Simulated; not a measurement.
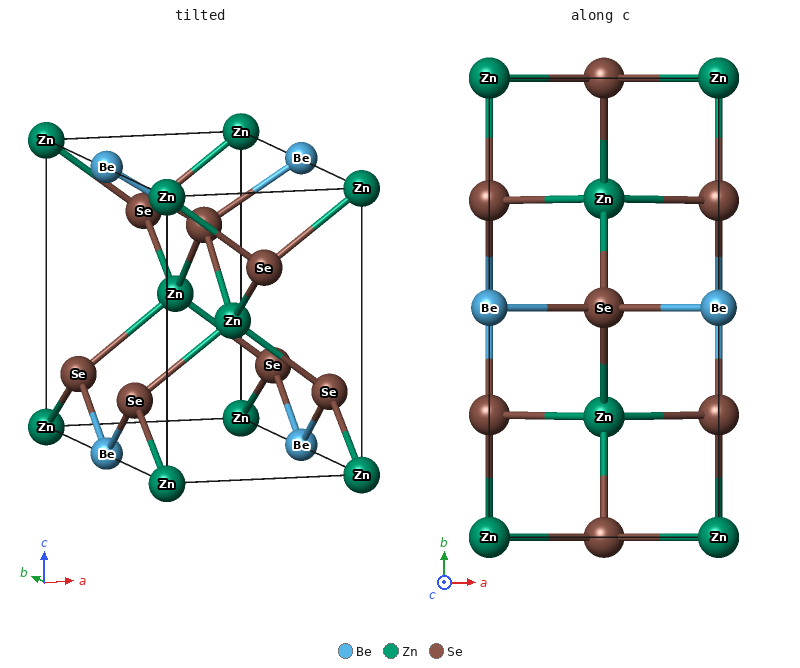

Ball-and-stick drawing of the structure, looking slightly off an axis and along the c axis. The lines enclose the conventional unit cell; boundary atoms appear with their images. Cell: a = 3.94 Å, b = 7.91 Å, c = 5.61 Å, α = 90.00°, β = 90.00°, γ = 90.00°.

The model was built from a structure type filled with these elements by a generator (whether the compound takes this form wasn't checked). Earlier steps of the study, as a rule a relaxation of our own, may have changed the cell and positions, so they can lie some per cent off the listed ones. It was run through an electronic-structure code as a DFT input.

Question: Give a description of the structure.

Answer: The solid is BeZn$_{3}$Se$_{4}$. It is primitive orthorhombic, space group Pmm2 (No. 25). The cell has 8 atoms, namely 1 Be, 3 Zn, 4 Se. Each Be atom has four Se in a tetrahedral arrangement at about 2.3 Å around it. About every Zn there are four Se in a tetrahedral arrangement at about 2.5 Å. Se takes three kinds of site: 2g with three Zn and one Be in a distorted tetrahedral arrangement (about 2.5 Å to Zn, 2.3 Å to Be); 1c with four Zn in a tetrahedral arrangement at about 2.5 Å; 1d with two Be and two Zn in a distorted tetrahedral arrangement (about 2.3 Å to Be, 2.5 Å to Zn). The bonds build a three-dimensional framework.

Electronic-structure method: unnamed code, DFT PBE, scalar-relativistic, plane waves, PAW. Parameters: E_cut = 420 eV, k-points on an 8×4×6 grid, Gaussian smearing of 0.02 eV, no spin polarisation.

Question: What is the band gap, if any?

Answer: A semiconductor at this level, with a gap of 1.65 eV, direct.

Question: Give the Bader charge of each element.

Answer: Be +1.57 e; Zn +0.74 e; Se -1.13 to -0.75 e.

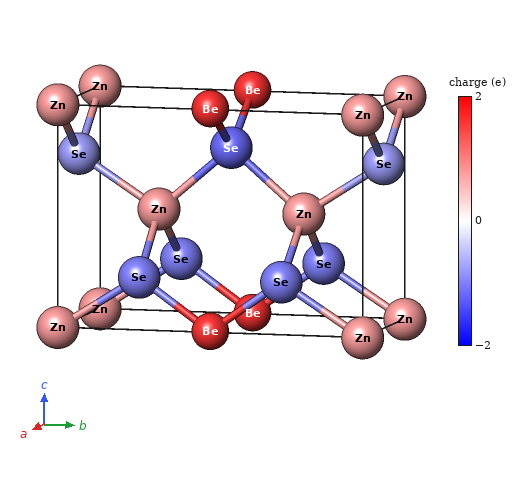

The atoms coloured by those charges. The run's cell of 8 atoms is drawn.

Question: Do the forces and the stress vanish for this geometry?

Answer: Yes. The largest force is 0.01 eV/Å. The pressure is 0.0 GPa, close to zero.

Cost: the PBE single point behind this (8 atoms in its input) took 11 min (wall time) on one thread of AMD EPYC (Zen 3), with a peak memory of 1.4 GiB. The command was `dft run input.yaml --threads 1 --pin off --max-ram 2560MiB --backend cpu --events-out ev --progress --plain --runs-dir out`. The host was shared, and the program was a development build.
